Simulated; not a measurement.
Consider CH6GeS2.

```xyz
10

S    -1.7313    0.9809   -1.3111
C    -0.2295    0.2479   -0.7387
S     1.1390    0.6837   -1.6282
Ge   -0.1909   -1.0598    0.6777
H    -1.8280    2.0803   -0.5019
H     1.8175   -0.4349   -2.1100
H     2.2109    0.9348   -0.7789
H    -0.5313   -2.4971    0.2004
H    -1.1871   -0.6783    1.7928
H     1.2474   -1.1087    1.2679
```

All numbers below come from an electronic-structure code, RKS B3LYP/def2-SVP.

### What will maps of the electron density and electron localisation function show?

C–S (1.69 Å): ρ is about 1.5 e/Å³ halfway; the ELF peaks at about 0.90 between the atoms (localised, covalent bonding).
C–Ge (1.93 Å): ρ is about 0.88 e/Å³ halfway; the ELF peaks at about 0.90 in the valence shell of C, 0.7 Å from its nucleus, and is about 0.65 at the midpoint.
C–S (1.77 Å): ρ is about 1.3 e/Å³ halfway; the ELF peaks at about 0.90 between the atoms, as expected for a shared electron pair.

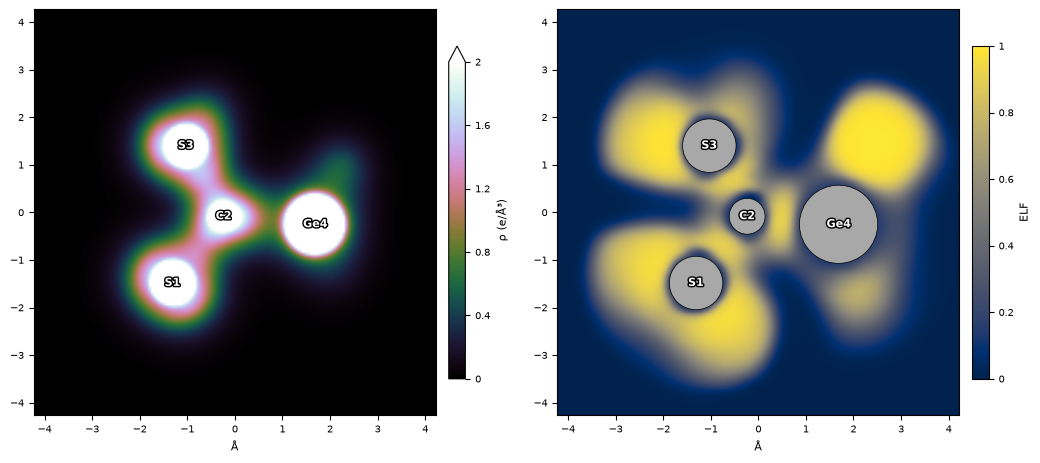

Computed electron density and electron localisation function on the plane of atoms S1, C2 and Ge4, in this order. Grey discs cover the atomic cores in the ELF map. 

Cost: the B3LYP/def2-SVP relaxation behind this (10 atoms in its input) needed 51 s of wall time on 2 threads of Intel Xeon Platinum 8488C (Sapphire Rapids), with a peak memory of 0.3 GiB. The host was shared with other jobs. The program was a development build.
